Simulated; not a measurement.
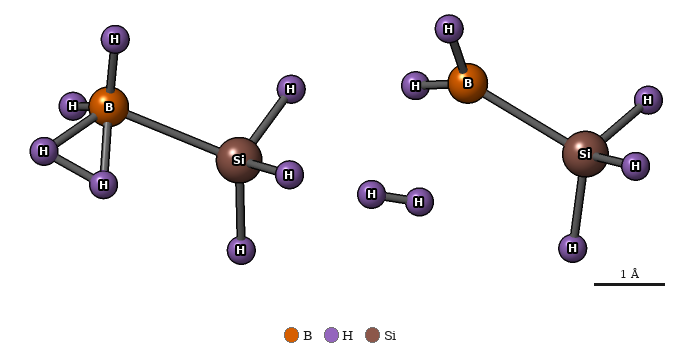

Two geometries of BSiH$_{7}$, drawn at one scale. One is the start of a relaxation, the other its converged end. The picture is a ball-and-stick view, seen at a tilt.

Computed with an electronic-structure code, RKS PBE0-D4/def2-SVP. Set-up: no spin polarisation; force threshold 0.03 eV/Å; at most 50 steps.

### Which of the two is the end point?

The left one is the relaxed one. The run was meant to prepare an end point of a later path (reaction) calculation, from a guessed geometry; whether the relaxed structure still is that end point isn't judged here. The largest move after the best rigid fit is that of an H atom, 0.69 Å. Largest moves by element: H 0.69 Å, B 0.48 Å, Si 0.13 Å. Near-neighbour distances that change, for instance: B–H 2.383 → 1.301 Å, B–H 2.054 → 1.281 Å, H–Si 2.664 → 2.153 Å, H–H 0.722 → 0.980 Å. New bonds form, among them: B–H (2.05 → 1.28 Å), B–H (2.38 → 1.30 Å). Bond angles that change, for instance: H–B–Si 122.9° → 107.2°, H–B–Si 119.7° → 107.0°, H–B–H 116.9° → 124.3°. After 11 accepted moves (12 points after the start) the energy has fallen by 16.1 kcal/mol. Largest force component: 1.8 eV/Å at the start, 0.016 eV/Å at the end. The line search rejected the trial step at point 5 of the run, counted from 0. The run took 19 s on 1 thread of Arm Neoverse V2, on a shared host, peak memory 0.12 GiB.
